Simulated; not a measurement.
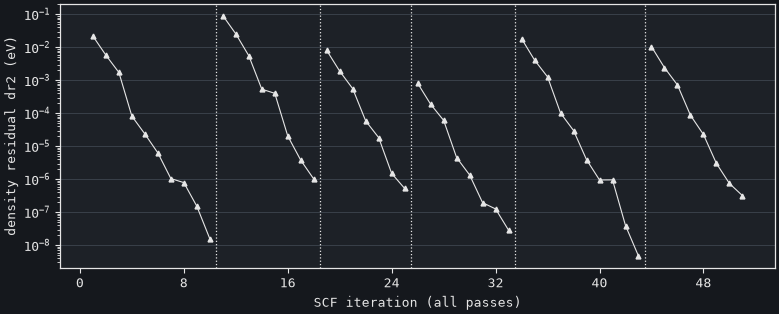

The plot shows the SCF iterations of a calculation: density residual dr2. Each stretch between dotted lines is the SCF of one geometry step of a relaxation. The starting density is a sum of atomic densities corrected by a trained network.

- system: PdPtSe4 (P1, 12 atoms in the cell)
- method: DFT PBE, scalar-relativistic, plane waves, PAW; cutoff 420 eV, 6×6×4 k-mesh, Gaussian smearing of 0.02 eV

### Did the calculation converge?

It did not finish: the time limit cut it off after 51 iterations in all. There are 6 passes, of 10, 8, 7, 8, 10 and 8 iterations. In pass 6, the residual is still falling at the last step (down to 3 × 10⁻⁷).

A run of the PBE cell relaxation behind this was stopped at its time limit after 13 min of wall time on 4 threads of AMD EPYC 7R43 (Zen 3). Shared host; development build.
